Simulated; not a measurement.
# Ligand exchange: CBr2F2 + SnH3F → CBrF3 + SnH3Br

Species: CBr2F2 (dibromodifluoromethane) `FC(F)(Br)Br`, singlet; SnH3F `[F][SnH3]`, singlet; CBrF3 (bromofluoroform) `FC(F)(F)Br`, singlet; SnH3Br `[Br][SnH3]`, singlet. The partners trade Br for F: C–Br and Sn–F bonds give way to C–F and Sn–Br.

Shapes, held fixed at every level: PBE0-D4/def2-TZVP. Programs: an electronic-structure code. The zero-point and thermal change to 298 K, harmonic and unscaled (PBE0-D4/def2-TZVP), is +3.4 kJ/mol.

| level | kind | ΔH(298 K) (kJ/mol) | less CCSD(T)/def2-TZVPP |
| --- | --- | --- | --- |
| HF/def2-SVP | Hartree–Fock | -143.0 | -57.2 |
| SPW92/def2-TZVPP | LDA | -89.1 | -3.3 |
| B3LYP-D4/def2-TZVPP | global hybrid | -79.5 | +6.3 |
| BHLYP-D4/def2-TZVPP | global hybrid | -96.7 | -10.9 |
| CCSD/def2-SVP | coupled cluster or CI | -117.2 | -31.4 |
| CCSD/def2-TZVPP | coupled cluster or CI | -91.1 | -5.3 |
| CCSD(T)/def2-TZVPP | coupled cluster or CI | -85.8 | 0.0 |

The highest level, CCSD(T)/def2-TZVPP, gives ΔH(298 K) = -85.8 kJ/mol; the levels span -143.0 to -79.5. The column of differences is taken from that level and isn't an error. No measured value is set beside it here. For atoms past krypton def2 sets carry core potentials with scalar relativity. Relativity is left out for Br unless named. Correlated rows may include outer-core shells of Br, Sn, which these sets cover unevenly.

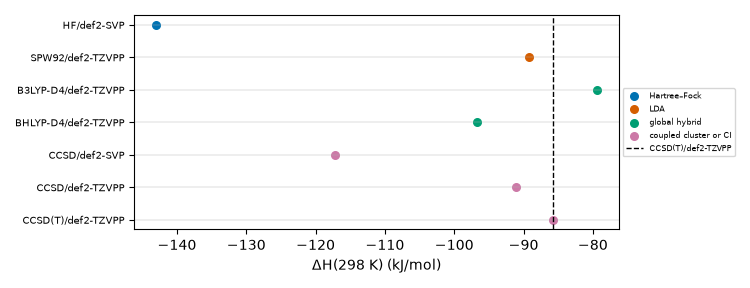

The values of the table, level by level.

Timing: 24 timed runs behind this (inputs of 5 atoms) took 0.55 to 43 s of wall time each (median 2.2 s), on 2 to 4 threads of Arm Neoverse V2 or Intel Xeon at 2.6 GHz (where recorded). Among them: CCSD(T)/def2-SVP single point (4 runs), 0.85 to 3.3 s each; PBE0-D4/def2-TZVP vibrational analysis (4 runs), 22 to 43 s each. The times give a sense of scale, and aren't a controlled comparison. Some hosts were shared with other jobs. The program was a development build.
